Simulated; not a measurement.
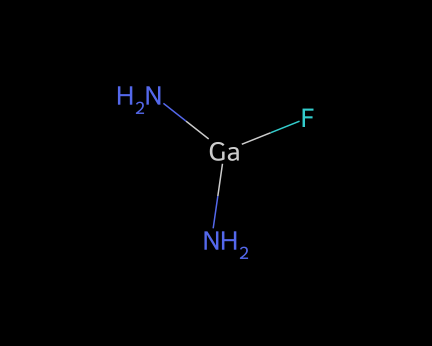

(Drawn from a calculation with the program.)

Give its SMILES.

[NH2][Ga]([NH2])[F]

What is the molecular formula?

FGaH4N2.

Run time: the PBE0-D4/def2-TZVP relaxation behind this (8 atoms in its input) took 20 s on 4 threads of Intel Xeon Platinum 8259CL. The host was shared with other jobs. The program was a development build.
